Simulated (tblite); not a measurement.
C$_{2}$H$_{11}$NSi$_{2}$: geometry relaxation

C$_{2}$H$_{11}$NSi$_{2}$, SMILES CN[SiH2]C[SiH3], computed with GFN2-xTB geometry optimisation, gas phase (tblite 0.8.0).

It belongs to a series of runs on one base structure; here: constitutional isomer.

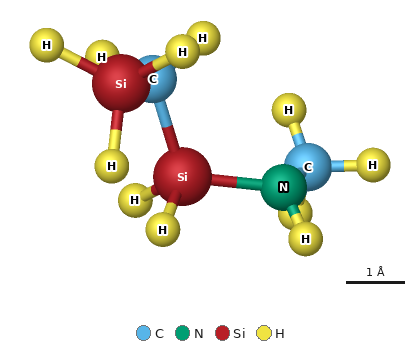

Fig. 1: The input geometry (ball-and-stick view, seen at a tilt). Bond lengths as drawn: C–H 1.10 to 1.13 Å, C–N 1.43 Å, C–Si 1.84 to 1.87 Å, H–N 1.03 Å, H–Si 1.46 to 1.48 Å and N–Si 1.78 Å.

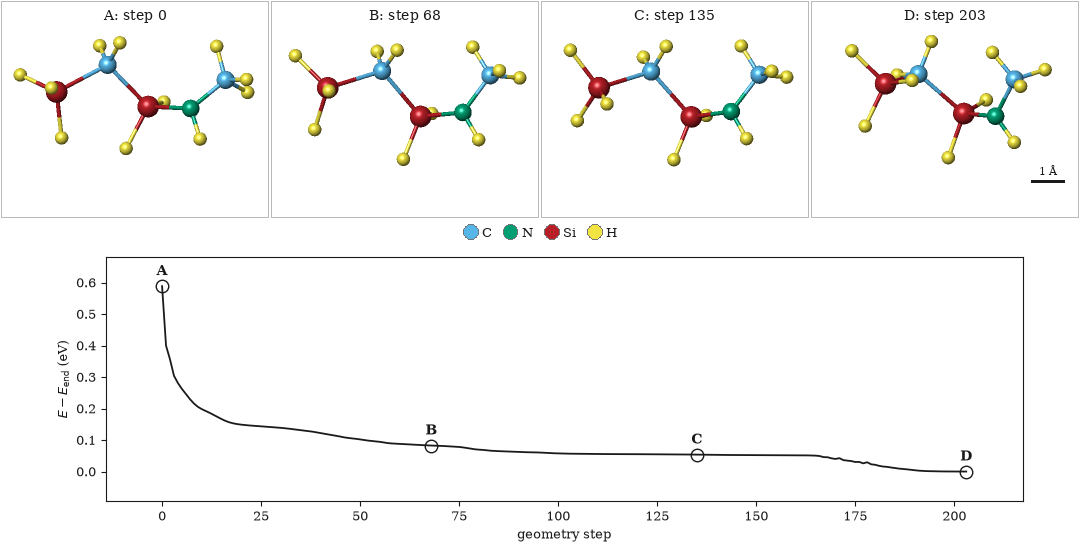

Fig. 2: Frames of the relaxation (ball-and-stick view, seen on its broad side) above the curves, on which the letters mark them (steps are counted from 0).

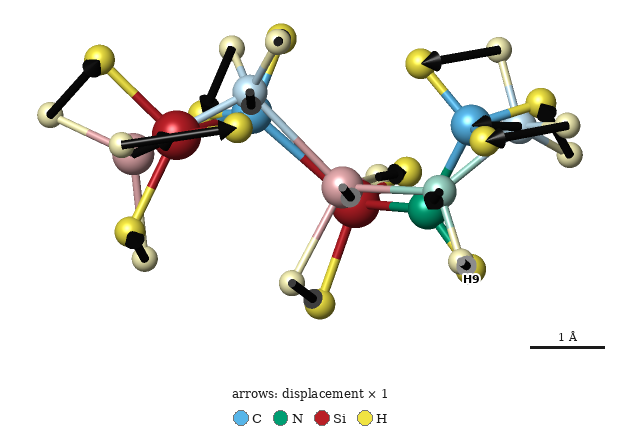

Fig. 3: Start (faint) and end (solid) with the displacements as black arrows, at true length (ball-and-stick view, seen on its broad side). The two geometries are laid on each other by the best rigid fit. H14 moves most after the best rigid fit: 1.63 Å. By element the largest moves are H 1.63 Å, C 0.85 Å, Si 0.78 Å, N 0.48 Å. Distances before and after: Si3–C4 1.839 → 1.899 Å, N2–Si3 1.780 → 1.720 Å, C1–H6 1.129 → 1.092 Å, C1–H7 1.122 → 1.097 Å. Among the angles that change: C1–N2–Si3 114.3° → 124.3°, Si3–C4–Si5 108.3° → 116.0°, N2–C1–H8 115.5° → 109.0°. After 203 geometry steps the energy has fallen by 0.588 eV. Largest force component: 2.1 eV/Å at the start, 0.008 eV/Å at the end. (Atoms are counted from 1 in the order of the input.)

The input that produced these results follows, with the program's output.

## Input
```
{"job": {"kind": "relax", "xc": "GFN2-xTB", "basis": "xTB"}, "charge": 0, "multiplicity": 1}
C     -2.595100    -0.133500     0.567200
N     -1.544600     0.711100     0.078500
Si    -0.135200    -0.169100    -0.558300
C      1.119000    -0.627000     0.705800
Si     2.652800     0.405400     0.412700
H     -3.315800     0.535800     1.121300
H     -3.223600    -0.571200    -0.252700
H     -2.286100    -0.905100     1.285100
H     -1.870600     1.470500    -0.528700
H      0.526700     0.746000    -1.512000
H     -0.513500    -1.381800    -1.318100
H      1.442500    -1.681900     0.633300
H      0.687400    -0.435600     1.734900
H      3.846400    -0.438900     0.407500
H      2.501000     1.006200    -0.925900
H      2.701100     1.477800     1.405600
```

The first line tells a small driver script what to run in tblite; the rest is the geometry in Å.

Launched with:
```bash
OMP_NUM_THREADS=1 python <driver script> task.json out
```

## Log
```
step      E/eV     max force
  0    -442.30620    2.292
  1    -442.49498    0.754
  2    -442.53845    0.525
  3    -442.59049    0.549
  4    -442.61384    0.387
  5    -442.63220    0.360
  6    -442.64823    0.312
  7    -442.66424    0.381
  8    -442.67812    0.336
  9    -442.68884    0.204
 10    -442.69641    0.247
 11    -442.70226    0.237
 12    -442.70825    0.261
 13    -442.71479    0.228
 14    -442.72140    0.216
 15    -442.72790    0.246
 16    -442.73386    0.261
 17    -442.73847    0.176
 18    -442.74176    0.143
 19    -442.74409    0.136
 20    -442.74584    0.100
 21    -442.74723    0.087
 22    -442.74833    0.074
 23    -442.74927    0.081
 24    -442.75025    0.075
 25    -442.75132    0.090
 26    -442.75236    0.076
 27    -442.75325    0.076
 28    -442.75403    0.069
 29    -442.75486    0.072
 30    -442.75590    0.090
 31    -442.75716    0.084
 32    -442.75858    0.100
 33    -442.76015    0.108
 34    -442.76181    0.102
 35    -442.76342    0.087
 36    -442.76485    0.097
 37    -442.76630    0.096
 38    -442.76809    0.095
 39    -442.77027    0.108
 40    -442.77255    0.118
 41    -442.77487    0.111
 42    -442.77712    0.099
 43    -442.77896    0.105
 44    -442.78100    0.107
 45    -442.78362    0.139
 46    -442.78623    0.135
 47    -442.78804    0.146
 48    -442.78959    0.130
 49    -442.79083    0.082
 50    -442.79270    0.079
 51    -442.79439    0.078
 52    -442.79636    0.095
 53    -442.79767    0.098
 54    -442.79891    0.084
 55    -442.80042    0.086
 56    -442.80243    0.122
 57    -442.80430    0.106
 58    -442.80551    0.070
 59    -442.80622    0.068
 60    -442.80685    0.078
 61    -442.80773    0.077
 62    -442.80862    0.060
 63    -442.80924    0.055
 64    -442.80976    0.048
 65    -442.81031    0.048
 66    -442.81100    0.064
 67    -442.81161    0.058
 68    -442.81203    0.053
 69    -442.81236    0.046
 70    -442.81282    0.056
 71    -442.81354    0.064
 72    -442.81437    0.067
 73    -442.81509    0.062
 74    -442.81573    0.075
 75    -442.81658    0.083
 76    -442.81810    0.115
 77    -442.82011    0.133
 78    -442.82242    0.113
 79    -442.82402    0.079
 80    -442.82520    0.094
 81    -442.82591    0.089
 82    -442.82731    0.080
 83    -442.82856    0.078
 84    -442.82939    0.067
 85    -442.82991    0.057
 86    -442.83041    0.062
 87    -442.83096    0.060
 88    -442.83146    0.060
 89    -442.83200    0.050
 90    -442.83254    0.046
 91    -442.83297    0.039
 92    -442.83328    0.040
 93    -442.83352    0.036
 94    -442.83377    0.041
 95    -442.83411    0.052
 96    -442.83464    0.067
 97    -442.83535    0.065
 98    -442.83609    0.058
 99    -442.83667    0.058
100    -442.83708    0.048
101    -442.83743    0.047
102    -442.83774    0.032
103    -442.83798    0.028
104    -442.83814    0.031
105    -442.83826    0.036
106    -442.83840    0.036
107    -442.83858    0.028
108    -442.83889    0.030
109    -442.83901    0.029
110    -442.83912    0.017
111    -442.83916    0.012
112    -442.83918    0.011
113    -442.83920    0.010
114    -442.83924    0.015
115    -442.83929    0.019
116    -442.83936    0.025
117    -442.83944    0.031
118    -442.83952    0.025
119    -442.83959    0.017
120    -442.83964    0.013
121    -442.83967    0.014
122    -442.83971    0.020
123    -442.83977    0.020
124    -442.83985    0.020
125    -442.83993    0.019
126    -442.83998    0.015
127    -442.84002    0.018
128    -442.84008    0.018
129    -442.84018    0.022
130    -442.84030    0.030
131    -442.84041    0.027
132    -442.84052    0.029
133    -442.84065    0.030
134    -442.84082    0.038
135    -442.84102    0.041
136    -442.84122    0.037
137    -442.84141    0.031
138    -442.84158    0.029
139    -442.84173    0.030
140    -442.84186    0.033
141    -442.84196    0.024
142    -442.84193    0.056
143    -442.84208    0.016
144    -442.84213    0.015
145    -442.84221    0.019
146    -442.84224    0.016
147    -442.84227    0.010
148    -442.84230    0.011
149    -442.84232    0.012
150    -442.84235    0.013
151    -442.84239    0.014
152    -442.84242    0.016
153    -442.84246    0.015
154    -442.84251    0.012
155    -442.84255    0.013
156    -442.84260    0.018
157    -442.84266    0.022
158    -442.84273    0.023
159    -442.84281    0.021
160    -442.84291    0.024
161    -442.84301    0.028
162    -442.84315    0.029
163    -442.84338    0.044
164    -442.84371    0.104
165    -442.84416    0.110
166    -442.84539    0.074
167    -442.84889    0.185
168    -442.84924    0.276
169    -442.85269    0.207
170    -442.85463    0.101
171    -442.85218    0.349
172    -442.85841    0.096
173    -442.86006    0.127
174    -442.86147    0.240
175    -442.86430    0.192
176    -442.86416    0.162
177    -442.86863    0.096
178    -442.86517    0.286
179    -442.87164    0.103
180    -442.87317    0.105
181    -442.87648    0.184
182    -442.87873    0.095
183    -442.87971    0.082
184    -442.88175    0.095
185    -442.88342    0.112
186    -442.88523    0.108
187    -442.88633    0.157
188    -442.88760    0.120
189    -442.88917    0.083
190    -442.89047    0.135
191    -442.89183    0.063
192    -442.89266    0.104
193    -442.89326    0.061
194    -442.89358    0.029
195    -442.89383    0.037
196    -442.89407    0.044
197    -442.89430    0.024
198    -442.89444    0.033
199    -442.89455    0.036
200    -442.89461    0.024
201    -442.89465    0.023
202    -442.89467    0.012
203    -442.89469    0.009
```

## Trajectory as extended XYZ (Å, eV, eV/Å), 7 of the 204 frames kept, from step=0 to step=203
```
16
Properties=species:S:1:pos:R:3:forces:R:3 step=0 energy=-442.30620
C    -2.5951   -0.1335    0.5672   -2.0650   0.9520   0.2850
N    -1.5446    0.7111    0.0785    1.5810  -0.7100  -0.6780
Si   -0.1352   -0.1691   -0.5583   -1.5760   0.7150  -1.1280
C     1.1190   -0.6270    0.7058    0.1410  -0.5760   1.8430
Si    2.6528    0.4054    0.4127    0.4330   0.5290  -0.1050
H    -3.3158    0.5358    1.1213    0.4500  -0.5580  -0.2000
H    -3.2236   -0.5712   -0.2527    0.6050  -0.1080   0.5150
H    -2.2861   -0.9051    1.2851    0.2540   0.2970  -0.5890
H    -1.8706    1.4705   -0.5287   -0.0130  -0.5920   0.4690
H     0.5267    0.7460   -1.5120   -0.5240  -0.0470  -0.0410
H    -0.5135   -1.3818   -1.3181   -0.0510   0.0740   0.0500
H     1.4425   -1.6819    0.6333   -0.5330   0.4280   0.2110
H     0.6874   -0.4356    1.7349    0.6370  -0.4510  -0.9570
H     3.8464   -0.4389    0.4075    0.0720   0.0360   0.0860
H     2.5010    1.0062   -0.9259    0.4430   0.0080   0.2180
H     2.7011    1.4778    1.4056    0.1460   0.0040   0.0210
16
Properties=species:S:1:pos:R:3:forces:R:3 step=34 energy=-442.76181
C    -2.6377   -0.1242    0.6358    0.0470   0.0110  -0.0020
N    -1.5762    0.6040   -0.0267   -0.0550  -0.0420  -0.0200
Si   -0.2080   -0.1779   -0.7343   -0.0330  -0.0010   0.0070
C     1.0970   -0.5402    0.6040    0.0330  -0.0120  -0.0350
Si    2.7280    0.4320    0.4755    0.0470   0.0110   0.0220
H    -3.2126    0.5523    1.2728    0.0180  -0.0400  -0.0120
H    -3.3276   -0.6093   -0.0695    0.0540   0.0760   0.0370
H    -2.2020   -0.9042    1.2591    0.0180   0.0530  -0.0170
H    -1.9401    1.4061   -0.5199   -0.0130  -0.0440   0.0150
H     0.2882    0.7509   -1.7477   -0.0100   0.0720  -0.0280
H    -0.5742   -1.4416   -1.3969    0.0050  -0.0350  -0.0150
H     1.3468   -1.5986    0.5583   -0.0080  -0.0750  -0.0120
H     0.6662   -0.3833    1.5921   -0.0140   0.0420   0.0070
H     3.8499   -0.4953    0.6959   -0.0360   0.0630   0.0210
H     2.9269    1.0543   -0.8406   -0.0550  -0.0600   0.0610
H     2.7679    1.4838    1.4981    0.0010  -0.0210  -0.0270
16
Properties=species:S:1:pos:R:3:forces:R:3 step=68 energy=-442.81203
C    -2.4370   -0.1027    0.7775    0.0140   0.0010   0.0080
N    -1.5973    0.5654   -0.1869   -0.0220   0.0030  -0.0170
Si   -0.2008   -0.1274   -0.9156   -0.0090   0.0210   0.0170
C     0.9861   -0.5833    0.5005    0.0040   0.0070  -0.0230
Si    2.6142    0.3906    0.5578    0.0170   0.0030   0.0040
H    -2.7988    0.6092    1.5247   -0.0110   0.0100  -0.0080
H    -3.3060   -0.5872    0.3175    0.0280  -0.0040  -0.0160
H    -1.8521   -0.8662    1.2838   -0.0180  -0.0190   0.0260
H    -2.1176    1.2436   -0.7208   -0.0140   0.0090  -0.0110
H     0.2879    0.9482   -1.7790   -0.0090   0.0050  -0.0120
H    -0.4377   -1.3354   -1.7343   -0.0140   0.0220   0.0170
H     1.2173   -1.6466    0.4402    0.0070   0.0020   0.0150
H     0.4736   -0.4331    1.4510    0.0180  -0.0500  -0.0030
H     3.6626   -0.4541    1.1450    0.0000   0.0250   0.0100
H     3.0383    0.7943   -0.7846    0.0160  -0.0350  -0.0130
H     2.4598    1.5937    1.3793   -0.0070   0.0000   0.0050
16
Properties=species:S:1:pos:R:3:forces:R:3 step=102 energy=-442.83774
C    -2.4136   -0.0898    0.8279    0.0040   0.0130   0.0050
N    -1.5925    0.6078   -0.1324    0.0050   0.0090   0.0010
Si   -0.2240   -0.0760   -0.9241    0.0130  -0.0020   0.0180
C     1.0127   -0.6518    0.4037   -0.0020  -0.0170   0.0240
Si    2.5915    0.3840    0.5734    0.0090   0.0290  -0.0110
H    -2.9067    0.6271    1.4884   -0.0080  -0.0100   0.0050
H    -3.1843   -0.7130    0.3575    0.0200   0.0220  -0.0060
H    -1.7803   -0.7353    1.4318   -0.0110  -0.0170   0.0030
H    -2.1356    1.2757   -0.6590    0.0090  -0.0210   0.0070
H     0.2644    1.0342   -1.7435    0.0050   0.0010  -0.0100
H    -0.5255   -1.2284   -1.7985   -0.0070  -0.0020  -0.0020
H     1.3117   -1.6789    0.1893   -0.0240   0.0070  -0.0030
H     0.5211   -0.6807    1.3770   -0.0010   0.0020  -0.0300
H     3.4954   -0.2724    1.5279    0.0030   0.0090  -0.0090
H     3.2604    0.4743   -0.7280    0.0050  -0.0050   0.0160
H     2.2977    1.7321    1.0647   -0.0180  -0.0180  -0.0070
16
Properties=species:S:1:pos:R:3:forces:R:3 step=135 energy=-442.84102
C    -2.4098   -0.0844    0.8221    0.0000  -0.0090  -0.0010
N    -1.5534    0.6265   -0.0970    0.0130  -0.0050   0.0160
Si   -0.2247   -0.0999   -0.9182    0.0110   0.0110  -0.0280
C     1.0261   -0.6788    0.3946    0.0020   0.0140  -0.0330
Si    2.5728    0.4037    0.5734    0.0000   0.0040   0.0410
H    -2.8707    0.6126    1.5263    0.0050  -0.0140  -0.0130
H    -3.2057   -0.6383    0.3097   -0.0080   0.0130   0.0180
H    -1.8126   -0.8002    1.3837   -0.0130   0.0160  -0.0010
H    -2.0660    1.3370   -0.5966   -0.0060  -0.0060   0.0000
H     0.2669    0.9853   -1.7705    0.0060  -0.0170   0.0050
H    -0.5836   -1.2555   -1.7675    0.0040   0.0090   0.0120
H     1.3492   -1.6926    0.1591   -0.0100  -0.0160   0.0020
H     0.5295   -0.7356    1.3631    0.0160  -0.0060   0.0070
H     3.4760   -0.1884    1.5710   -0.0210   0.0090  -0.0030
H     3.2853    0.4622   -0.7053   -0.0080   0.0120  -0.0130
H     2.2129    1.7552    1.0080    0.0080  -0.0150  -0.0090
16
Properties=species:S:1:pos:R:3:forces:R:3 step=169 energy=-442.85269
C    -2.2811    0.0399    0.8912   -0.0390  -0.0150   0.0320
N    -1.4624    0.6207   -0.1463    0.0440   0.0120  -0.0030
Si   -0.2344   -0.2215   -1.0135   -0.0350  -0.0480   0.0300
C     1.0659   -0.8090    0.2505   -0.0340  -0.0120  -0.0170
Si    2.4051    0.4653    0.6980   -0.0880  -0.0470  -0.1810
H    -2.5749    0.8102    1.6104    0.0050  -0.0290  -0.0090
H    -3.1943   -0.4232    0.4940    0.0490   0.0090   0.0180
H    -1.7183   -0.7283    1.4216   -0.0140   0.0810  -0.0750
H    -1.9670    1.3407   -0.6409    0.0270  -0.0130   0.0050
H     0.2906    0.7676   -1.9609   -0.0360  -0.0400   0.0480
H    -0.7566   -1.3896   -1.7624    0.0770   0.0330   0.0350
H     1.5580   -1.7021   -0.1386   -0.0060   0.0420  -0.0090
H     0.5543   -1.1301    1.1612    0.0650   0.0490  -0.0470
H     3.2910   -0.1061    1.7175    0.0030   0.0230   0.0540
H     3.2103    0.7607   -0.4958   -0.0250  -0.0270   0.0440
H     1.8061    1.7137    1.1700    0.0070  -0.0200   0.0740
16
Properties=species:S:1:pos:R:3:forces:R:3 step=203 energy=-442.89469
C    -1.9712    0.3162    0.9694   -0.0020  -0.0030  -0.0010
N    -1.3452    0.6423   -0.2897    0.0020   0.0000   0.0060
Si   -0.2846   -0.4080   -1.1446    0.0080   0.0000  -0.0030
C     1.1076   -0.9497    0.0271    0.0020   0.0000   0.0030
Si    2.0498    0.4456    0.9007    0.0040   0.0030   0.0010
H    -2.2127    1.2309    1.5156   -0.0030  -0.0030   0.0000
H    -2.8935   -0.2643    0.8450    0.0010   0.0030   0.0030
H    -1.2785   -0.2698    1.5688    0.0000   0.0040  -0.0060
H    -1.9348    1.2432   -0.8451   -0.0040   0.0010  -0.0010
H     0.2061    0.4193   -2.2485   -0.0040  -0.0040   0.0000
H    -0.9169   -1.6297   -1.6875   -0.0020   0.0030  -0.0030
H     1.8180   -1.5380   -0.5540    0.0040  -0.0040  -0.0010
H     0.7073   -1.6321    0.7779   -0.0040   0.0000  -0.0010
H     3.0954   -0.1465    1.7481   -0.0010   0.0020   0.0000
H     2.6873    1.3208   -0.0855   -0.0050  -0.0020   0.0010
H     1.1581    1.2287    1.7584    0.0030  -0.0020   0.0000
```

## Results in brief

| quantity | value |
| --- | --- |
| outcome | converged |
| total energy | −442.8947 eV |
| hardware | 1 CPU thread, shared host |
| wall time | 1.5 s |
| peak memory | 0.18 GiB |

Hardware: one thread of Intel Xeon at 2.7 GHz. The machine was shared with other jobs.
